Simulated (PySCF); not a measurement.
# doublet C2H4O−: levels of theory compared

Aim: a comparison of 6 runs (UHF/3-21G, UB3LYP/6-31G*, U-wB97X/def2-SVPD, UBHLYP/def2-SVPD, UBLYP/def2-SVPD, UPBE0/def2-SVPD) of doublet C2H4O−. The job is set up through a Python script.

The results are computed with PySCF 2.14.0.

1 further run of the same task is left out (set aside as unsound or not needed). Runs told in other sessions of the task aren't counted.

**1. The system as given**

The species is C2H4O− (7 atoms), meant as a doublet with charge -1. As SMILES of the parent species, `CC=O`. The coordinates come from a GFN2-xTB relaxation. That shape belongs to the parent species and isn't relaxed for this state.

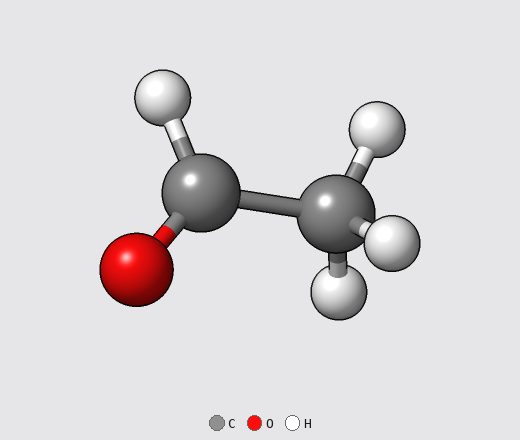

Viewed from a chosen angle; carbon grey, oxygen red, hydrogen white.

**2. A single-point energy at UHF/3-21G (run 1)**

run.py

```python
from pyscf import gto

mol = gto.M(
    atom=[
    ('C', (-0.508020, 0.328100, -0.228290)),
    ('C', (0.673160, -0.419700, 0.312500)),
    ('O', (1.208210, -1.341800, -0.233890)),
    ('H', (-1.346990, -0.359890, -0.325590)),
    ('H', (-0.276690, 0.690390, -1.228750)),
    ('H', (-0.789060, 1.158230, 0.410870)),
    ('H', (1.039390, -0.055330, 1.293150)),
],
    verbose=3,
    charge=-1,
    max_memory=1860,
    basis='3-21g',
    spin=1,
)

mf = mol.UHF()
mf.conv_tol = 1e-10
mf.kernel()
if not mf.converged:
    mf = mf.newton().run(mf.mo_coeff, mf.mo_occ)

etot = mf.e_tot
print('E = %.10f Eh' % etot)
```

Launch:

```console
OMP_NUM_THREADS=1 python run.py
```

Output:

```text
converged SCF energy = -151.939154662774  <S^2> = 0.76186541  2S+1 = 2.0118304
E = -151.9391546628 Eh
```

It took 0.97 s on 1 thread of Intel Xeon Platinum 8259CL at 2.50GHz (Skylake/Cascade Lake), shared host; peak memory 0.12 GiB.

**3. A single-point energy at UB3LYP/6-31G(d) (spherical functions) (run 2)**

calc.py

```python
from pyscf import gto, dft

mol = gto.M(
    atom='''
C     -0.960019     0.620019    -0.431406
C      1.272088    -0.793118     0.590539
O      2.283186    -2.535635    -0.441988
H     -2.545442    -0.680094    -0.615276
H     -0.522868     1.304648    -2.322001
H     -1.491107     2.188737     0.776432
H      1.964162    -0.104559     2.443699
''',
    spin=1,
    max_memory=1860,
    basis='6-31g*',
    charge=-1,
    verbose=3,
    unit='bohr',
)

calc0 = dft.UKS(mol, xc='b3lyp')
calc0.conv_tol = 1e-10
calc0.grids.level = 5
calc0.kernel()
if not calc0.converged:
    calc0 = calc0.newton().run(calc0.mo_coeff, calc0.mo_occ)

etot = calc0.e_tot
print('Final energy', etot)
```

Launch:

```console
OMP_NUM_THREADS=1 python calc.py
```

Output:

```text
converged SCF energy = -153.741239115421  <S^2> = 0.75300148  2S+1 = 2.0029992
Final energy -153.74123911542074
```

Run time: 16 s. Hardware: 1 thread of Intel Xeon Platinum 8259CL at 2.50GHz (Skylake/Cascade Lake), shared host; peak memory 0.3 GiB.

Run 3 isn't shown in full; the table further down has it.

**4. A single-point energy at UBHLYP/def2-SVPD (run 4)**

input.py

```python
from pyscf import gto, dft

mol = gto.M(
    atom=[
    ('C', (-0.508020, 0.328100, -0.228290)),
    ('C', (0.673160, -0.419700, 0.312500)),
    ('O', (1.208210, -1.341800, -0.233890)),
    ('H', (-1.346990, -0.359890, -0.325590)),
    ('H', (-0.276690, 0.690390, -1.228750)),
    ('H', (-0.789060, 1.158230, 0.410870)),
    ('H', (1.039390, -0.055330, 1.293150)),
],
    spin=1,
    basis='def2-svpd',
    verbose=4,
    max_memory=1860,
    charge=-1,
)

myscf = dft.UKS(mol)
myscf.xc = 'bhandhlyp'
myscf.conv_tol = 1e-10
myscf.grids.level = 5
myscf.kernel()
if not myscf.converged:
    myscf = myscf.newton().run(myscf.mo_coeff, myscf.mo_occ)

energy = myscf.e_tot
print(f'total energy: {energy:.8f} hartree')
```

Launch:

```console
OMP_NUM_THREADS=1 python input.py
```

Output:

```text
PySCF version 2.14.0

[... 60 lines left out ...]
WARN: HOMO 0.210920766492317 >= LUMO 0.211087373555697
[... 62 lines left out ...]
converged SCF energy = -153.578833780675  <S^2> = 0.75679311  2S+1 = 2.0067816
total energy: -153.57883378 hartree
```

Wall time 32 s (1 thread of Intel Xeon Platinum 8259CL at 2.50GHz (Skylake/Cascade Lake), shared host); peak memory 0.48 GiB.

Run 5 isn't shown in full; the table further down has it.

**5. The energy at UPBE0/def2-SVPD (run 6)**

start.xyz

```xyz
7
C2H4O
C     -0.508020     0.328100    -0.228290
C      0.673160    -0.419700     0.312500
O      1.208210    -1.341800    -0.233890
H     -1.346990    -0.359890    -0.325590
H     -0.276690     0.690390    -1.228750
H     -0.789060     1.158230     0.410870
H      1.039390    -0.055330     1.293150
```

run.py

```python
from pyscf import gto, dft

molecule = gto.Mole()
molecule.atom = 'start.xyz'
molecule.basis = 'def2-svpd'
molecule.spin = 1
molecule.charge = -1
molecule.max_memory = 1860
molecule.verbose = 3
molecule.build()

mf = dft.UKS(molecule, xc='pbe0')
mf.grids.level = 5
mf.conv_tol = 1e-10
mf.kernel()
if not mf.converged:
    mf = mf.newton().run(mf.mo_coeff, mf.mo_occ)

e_final = mf.e_tot
print('E = %.10f Eh' % e_final)
```

Launch:

```console
OMP_NUM_THREADS=1 python run.py
```

Output:

```text
converged SCF energy = -153.496597319606  <S^2> = 0.75404348  2S+1 = 2.0040394
E = -153.4965973196 Eh
```

Run time: 34 s. Hardware: 1 thread of Intel Xeon Platinum 8259CL at 2.50GHz (Skylake/Cascade Lake), shared host; peak memory 0.48 GiB.

**6. Overview of the runs**

```
run                                level  integration grid  energy (Eh)  HOMO energy (eV)  LUMO energy (eV)   ⟨S²⟩  wall time
  1                            UHF/3-21G                 –  -151.939155              1.83             13.46  0.762     0.97 s
  2  UB3LYP/6-31G* (spherical functions)                 5  -153.741239              5.16              8.33  0.753       16 s
  3                    U-wB97X/def2-SVPD                 5  -153.628826              1.43              6.95  0.754       46 s
  4                     UBHLYP/def2-SVPD                 5  -153.578834              2.58              5.71  0.757       32 s
  5                      UBLYP/def2-SVPD                 5  -153.621353              4.35              4.52  0.752       36 s
  6                      UPBE0/def2-SVPD                 5  -153.496597              3.58              5.24  0.754       34 s
```

**7. What came out**

| quantity | value |
| --- | --- |
| run 6: total energy | -153.49660 Eh |
| run 6: HOMO energy (highest over α and β) | 3.58 eV |
| run 6: LUMO energy (lowest over α and β) | 5.24 eV |
| run 6: ⟨S²⟩ | 0.754 |

In words: Totals of different functionals can't be ranked against each other. In all runs the HOMO lies above zero, from self-interaction, a short basis or an electron that isn't bound. All runs together took 2.8 min, the longest 46 s.
